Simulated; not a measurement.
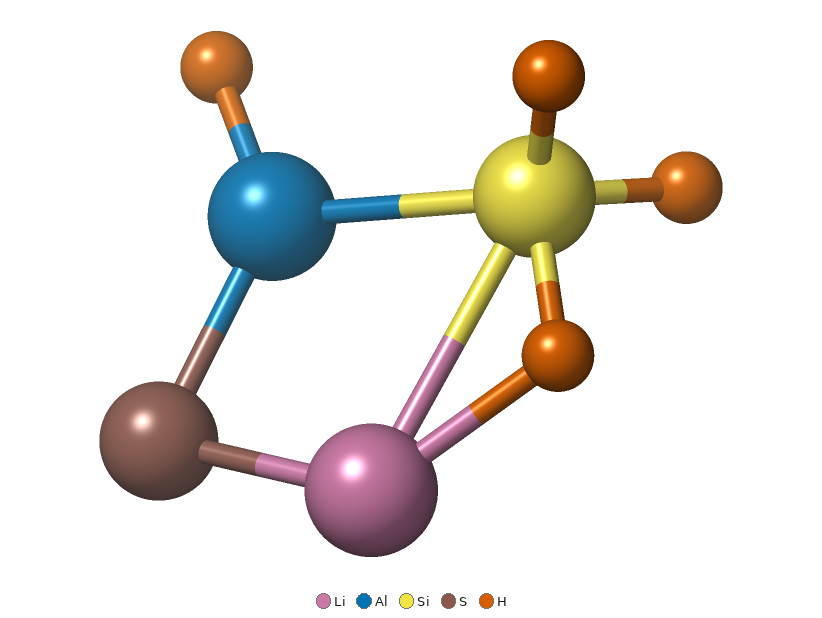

The computed structure is the end point of a PBE0-D4/def2-TZVP optimisation. No frequency run is at hand to confirm it as a minimum. Method: RKS PBE-D4/def2-TZVPP.

Computed properties:

The species is AlH₄LiSSi.
- dispersion correction: −18.6 kJ/mol

The PBE-D4/def2-TZVPP run behind this (8 atoms in its input) took 2.3 s of wall time on 2 threads of Arm Neoverse V2. The host was shared with other jobs. The program was a development build.
